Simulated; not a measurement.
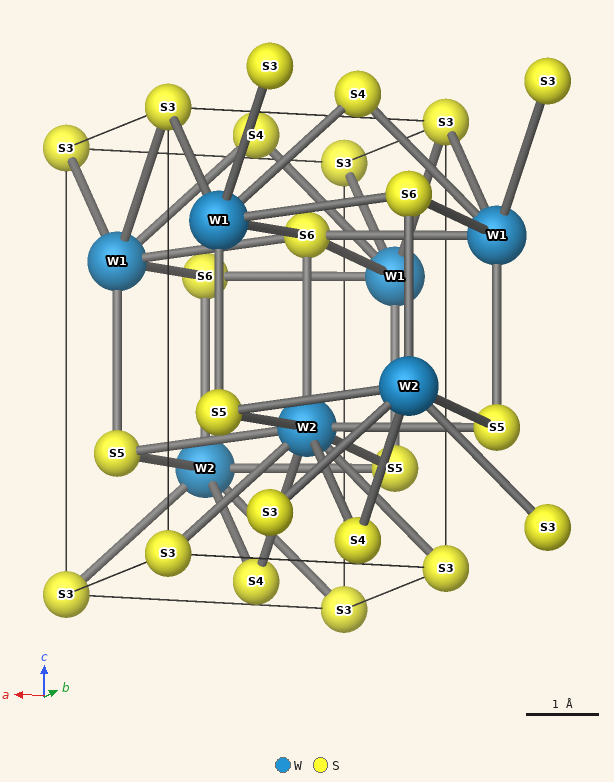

The structure as given in the input (ball-and-stick view of the cell of the calculation, repeated 1 × 2 × 1, seen at an oblique angle; atoms are numbered from 1 in the order of the input).

**WS2: single-point calculation**

System: WS2 (P4/nmm, 6 atoms in the cell).
Method: DFT PBE, scalar-relativistic, plane waves, PAW, no spin polarisation.

The structure was made by swapping elements on the sites of another compound; it need not be a known phase. It belongs to a series of runs on one base structure; here: Cu2Sb type (P4/nmm, No. 129). Figures and captions count atoms from 1; the log counts them from 0 in places.

**Input file**
```yaml
crystal:
  lattice:
    - [4.1584198953, 0.0, 0.0]
    - [0.0, 4.1584198953, 0.0]
    - [0.0, 0.0, 6.344923743]
  atoms:
    - { symbol: W, position: [0.0, 0.5, 0.7] }
    - { symbol: W, position: [0.5, 0.0, 0.3] }
    - { symbol: S, position: [0.0, 0.0, 0.0] }
    - { symbol: S, position: [0.5, 0.5, 0.0] }
    - { symbol: S, position: [0.0, 0.5, 0.27] }
    - { symbol: S, position: [0.5, 0.0, 0.73] }
basis:
  ecutwfc: 420
kpoints:
  mp_grid: { grid: [4, 4, 4] }
hamiltonian:
  xc: pbe
scf:
  occupations: { method: gaussian, width: 0.1 }
  lower_state_search: "off"
output:
  forces: true
  stress: true
  eigenvalues: true
```

Run on 1 thread of Intel Xeon @ 2.50GHz (Skylake/Cascade Lake), 192 GiB of memory available, shared host.

Launch command:
```bash
dft run input.yaml --threads 1 --pin off --max-ram 2560MiB --backend cpu --events-out ev --progress --plain --runs-dir out
```

**Output**
```
Engine: dft, x86_64-unknown-linux-gnu
Pseudopotentials: kind: paw
Pseudopotential: W, paw, valence charge 14, recommended cutoff 420 eV (normal), W.paw
Pseudopotential: S, paw, valence charge 6, recommended cutoff 420 eV (normal), S.paw
Functional definition: PBE
  parameter kappa = 0.804
  parameter beta = 0.06672455060314922
  exchange = pbe_x(kappa = kappa, mu = beta*pi^2/3)
  correlation = pbe_c(beta = beta)
Crystal: 6 atoms, lattice volume = 109.719 Å³
Basis set: ecut = 420 eV, 2165 PW (Γ), exchange–correlation on 60×60×90 points (8 copies of the dense FFT grid, shifted against one another)
Bands: 32, of which v1, the nominal top of the filled ones, is band 26 counted from 1 (25 counted from 0)
Symmetry: 16 space group operations
Space group: P4/nmm (ITA 129), of the structure as read, at distance tolerance 4.8e-5 Å
k-points: 18 of 64
Non-local potential: W, projectors of the file, l = 0: 3, l = 1: 2, l = 2: 2, l = 3: 1
Non-local potential: S, projectors of the file, l = 0: 2, l = 1: 2, l = 2: 2
PAW form: soft (Blöchl's): semilocal exchange-correlation on the pseudo side does not see the compensation charge
PAW one-centre angular grid: W, 590 points (default); XC on 64 Gauss nodes
PAW one-centre angular grid: S, 110 points (default); XC on 64 Gauss nodes
Initial density: superposition of atomic densities (neutral atoms: chi_scale 0, normalization atom), corrected by the library's trained network
Initial wavefunctions: pseudopotential atomic-orbital guess
Functional: x = pbe(κ = 0.804, μ = 0.2195149727645171), c = pbe(β = 0.06672455060314922)
SCF iter   1: F=—  HF=-24371.027190 eV  |F-HF|=—  |Δ(HF+E_count)|=         —  Δρ=5.40e-3  dr2=5.63e-2  ethr=1.77e-3  ⟨swp⟩=5.1  Hψ=2359  notcnv=0
preconditioner: auto → Kerker (q_TF=auto, 2.409 Å⁻¹)  [metal: Δε(μ)=0.046 eV  Ē_g=6.628 eV  σ=0.100 eV  W_gap=0.25  n_scr=28 (ndim 8)  ℏωp=21.3 eV  f_vac=0.000  D(μ)=6.45/eV (n_scr^D=58)]
SCF iter   2: F=—  HF=-24371.023198 eV  |F-HF|=—  |Δ(HF+E_count)|=   3.99e-3  Δρ=2.96e-3  dr2=2.25e-2  ethr=1.08e-4  ⟨swp⟩=1.0  Hψ=720  notcnv=0
SCF iter   3: F=—  HF=-24371.021161 eV  |F-HF|=—  |Δ(HF+E_count)|=   2.04e-3  Δρ=5.01e-4  dr2=7.69e-4  ethr=4.34e-5  ⟨swp⟩=2.1  Hψ=784  notcnv=0
SCF iter   4: F=—  HF=-24371.021031 eV  |F-HF|=—  |Δ(HF+E_count)|=   1.31e-4  Δρ=1.51e-4  dr2=7.81e-5  ethr=1.48e-6  ⟨swp⟩=2.2  Hψ=797  notcnv=0
SCF iter   5: F=—  HF=-24371.021522 eV  |F-HF|=—  |Δ(HF+E_count)|=   4.92e-4  Δρ=4.60e-5  dr2=3.09e-6  ethr=1.50e-7  ⟨swp⟩=2.1  Hψ=792  notcnv=0
SCF iter   6: F=—  HF=-24371.021523 eV  |F-HF|=—  |Δ(HF+E_count)|=   8.37e-7  Δρ=1.04e-5  dr2=1.40e-7  ethr=5.94e-9  ⟨swp⟩=2.2  Hψ=868  notcnv=0
SCF iter   7: F=-24371.021523 eV  HF=-24371.021523 eV  |F-HF|=1.05e-9  |Δ(HF+E_count)|=   6.16e-8  Δρ=2.56e-6  dr2=9.21e-9  ethr=1.92e-10  ⟨swp⟩=5.1  Hψ=2125  notcnv=0
SCF 1 converged in 7 iterations: F = -24371.021523 eV  dr2 = 9.21e-9
  greatest PAW one-centre occupation: 0.999 electrons in one spin orbital (limit 2), on the W atom at site 1 (counted from 0), in its partial waves of l = 0
```

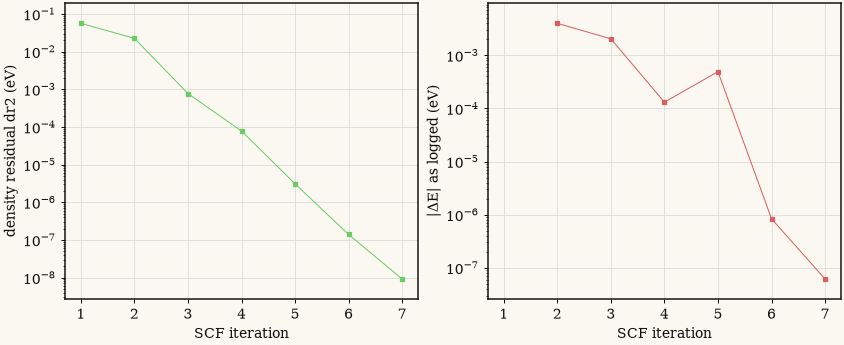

Convergence of the self-consistent field: density residual dr2 and size of the energy change against the SCF iteration. The residual falls at every step.

```
SCF converged after 7 iterations
Free energy (F): -24371.021523 eV
Harris-Foulkes:  -24371.021523 eV  (|F-HF|=1.05e-9)
Internal energy: -24370.989822 eV  (E = F + TS)
E sigma→0 (E₀):  -24371.005672 eV
Entropy (-TS):   -0.031701 eV (-5.284 meV/atom)
Fermi energy:    12.074493 eV
--- Per-component energies (eV) ---
  E_band       = -354.467807
  E_kinetic    = 1302.894775
  E_local      = -2247.635860  (includes V_loc(G=0)·N_el)
  E_nonlocal   = 121.452087
  E_hartree    = 775.392449
  E_xc         = -910.166990
  E_vxc        = -811.748153  (∫ρ·V_xc dr)
  E_paw        = -19525.756396  (= ΣΔE_a)
  E_vpaw       = -270.212847  (= ΣTr[D̂ρ^β])
  E_aug_tail   = -0.000111  (compensation charges beyond the density's cutoff)
  E_ewald      = -3887.169774
  E_smearing   = -0.031701  (= −TS)
  E_closure    = 0.000000  (closes the sum)
  Σ components = -24371.021523   (vs F -24371.021523, Δ=0.00e0)
--- Forces (eV/Å), atoms counted from 1 ---
  atom   1  W     -0.00000000     0.00000000     1.64017660
  atom   2  W      0.00000000     0.00000000    -1.64017660
  atom   3  S      0.00000000     0.00000000    -0.00000000
  atom   4  S     -0.00000000     0.00000000     0.00000000
  atom   5  S     -0.00000000     0.00000000     3.98724981
  atom   6  S      0.00000000     0.00000000    -3.98724981
  max |Σ_I F_I| component: 0.00e0 eV/Å
--- Stress (GPa, compression-positive) ---
      -12.368086       0.000000      -0.000000
        0.000000     -12.368086      -0.000000
       -0.000000      -0.000000     -26.915042
  P = ⅓ Tr σ = -17.2171 GPa (-172.171 kbar)
--- Band table (eV; the first three rows and the last of 18) ---
  k-point 0: bands = ["-63.0765", "-63.0758", "-27.2966", "-27.2805", "-27.1875", "-27.1875", "-27.1784", "-27.1784", "-4.4186", "-1.9277", "-0.0751", "-0.0409", "5.4055", "5.4055", "6.4584", "7.6925", "7.7462", "8.2095", "8.2095", "9.1015", "9.1015", "9.2081", "10.3351", "10.3351", "10.4212", "10.5862", "10.7805", "11.4770", "12.0388", "13.4273", "13.4273", "13.7226"]
  k-point 1: bands = ["-63.0765", "-63.0758", "-27.2956", "-27.2816", "-27.1872", "-27.1872", "-27.1786", "-27.1786", "-4.3516", "-2.0863", "-0.0724", "0.0344", "5.3706", "5.3706", "6.4380", "7.5610", "7.5946", "8.0203", "8.0203", "9.3172", "9.5896", "9.5896", "10.5285", "10.5285", "10.8126", "10.8534", "10.8637", "11.3833", "12.4422", "12.7704", "12.7704", "13.4208"]
  k-point 2: bands = ["-63.0765", "-63.0759", "-27.2943", "-27.2829", "-27.1870", "-27.1870", "-27.1789", "-27.1789", "-4.2771", "-2.2449", "-0.0696", "0.1050", "5.3371", "5.3371", "6.2587", "7.4473", "7.8618", "7.8965", "7.8965", "9.0986", "10.2646", "10.2646", "10.6025", "10.6025", "10.9673", "11.2489", "11.2936", "11.4295", "12.0835", "12.1370", "12.1370", "13.0102"]
  k-point 17: bands = ["-63.0760", "-63.0760", "-27.2869", "-27.2869", "-27.1959", "-27.1959", "-27.1856", "-27.1856", "-1.7568", "-1.7568", "-1.7168", "-1.7168", "4.4882", "4.4882", "5.4378", "5.4378", "8.8555", "8.8555", "9.0646", "9.0646", "9.8981", "9.8981", "11.1745", "11.1745", "11.6161", "11.6161", "12.4731", "12.4731", "12.6630", "12.6630", "13.2889", "13.2889"]
```

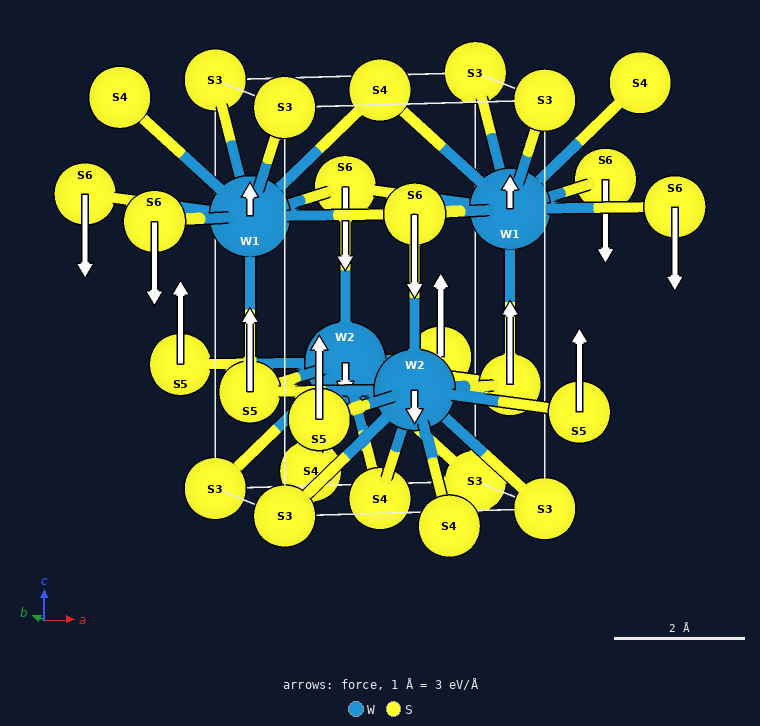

Forces on the atoms as white arrows (ball-and-stick view of the cell of the calculation, seen slightly off an axis; bonded neighbours outside the cell are drawn too; atoms are numbered from 1 in the order of the input). The largest act on S5, S6 (3.99 eV/Å); W1, W2 (1.64 eV/Å). The geometry is not a stationary point of this energy.

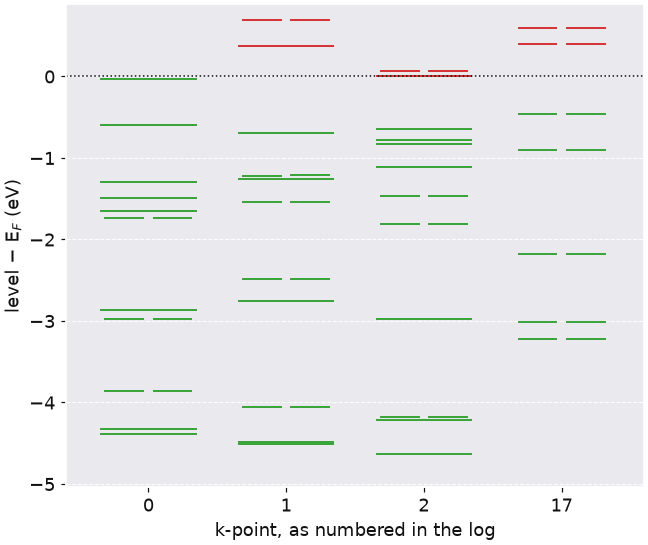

Kohn–Sham levels near the Fermi level (dotted) at the few k-points that the log prints; levels within 0.02 eV of each other stand side by side. The system is metallic on the full mesh.

**Results in brief**

```json
{"quantity": "outcome", "value": "converged"}
{"quantity": "space group (tolerance 0.01 Å)", "value": "P4/nmm (129)"}
{"quantity": "electrons treated", "value": "52"}
{"quantity": "free energy", "value": "−24371.0215 eV"}
{"quantity": "Fermi energy", "value": "12.074 eV"}
{"quantity": "gap on the k-point mesh", "value": "none (metallic)"}
{"quantity": "pressure", "value": "−17.22 GPa"}
{"quantity": "largest force (length of the vector)", "value": "3.987 eV/Å"}
{"quantity": "wall time", "value": "4.4 s"}
{"quantity": "peak memory", "value": "0.42 GiB"}
```

**Notes**

Spin–orbit coupling is left out, which matters for W.
